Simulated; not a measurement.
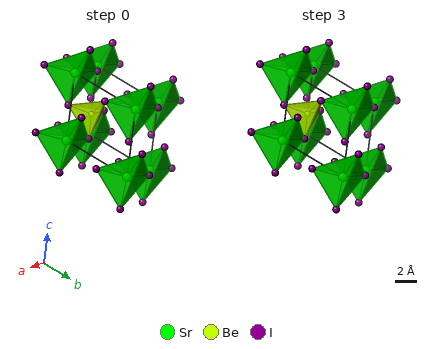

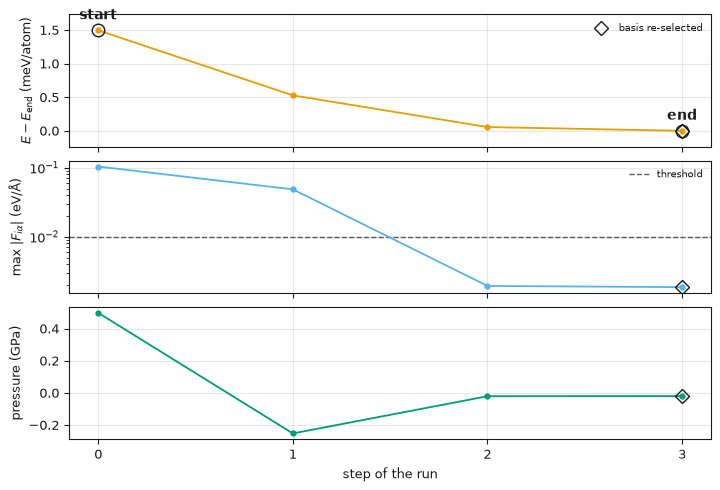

First and last geometry of a relaxation of solid SrBeI$_{4}$ (built on the InPS4-82 type type), with the history of the run. The picture is a polyhedral view of the cell of the calculation, seen slightly off an axis.

These are results of DFT, r2SCAN+rVV10, plane waves, PAW, not measurements. Set-up: plane-wave cutoff 500 eV; k-point mesh 4 × 4 × 4; occupations fermi dirac; smearing width 0.03 eV; no spin polarisation; cell and atoms relaxed; force threshold 0.01 eV/Å; at most 120 steps.

### What do the curves and the structures tell?

It converged. The largest moves relative to the cell, 0.030 Å, are those of I atoms. Sr and Be stay in place. Cell: a = b = c 6.822 → 6.849 Å (+0.4 %), α 112.7° → 112.6°, β 112.7° → 112.6°, γ 103.1° → 103.4°. Volume +1.2 %. Among the contacts that change: I–Sr 3.210 → 3.232 Å, Be–I 2.411 → 2.430 Å. The space group stays I-4 (No. 82). The energy falls by 1.5 meV per atom in 2 accepted moves (3 points after the start). The largest force component goes from 0.1 to 0.0019 eV/Å. The pressure goes from 0.50 to −0.02 GPa. The SCF was repeated once at an unchanged geometry on a basis and grid sized afresh for the cell, which shifted the energy by 0.1 meV per atom at most.

The r2SCAN+rVV10 relaxation behind this (6 atoms in its input) took 1.7 min on 2 threads of Arm Neoverse V1, with a peak memory of 1.4 GiB. Launch command: `dft run input.yaml --threads 2 --pin off --max-ram 2211MiB --backend cpu --events-out ev --progress --plain --runs-dir out`. The host was shared, and the program was a development build.
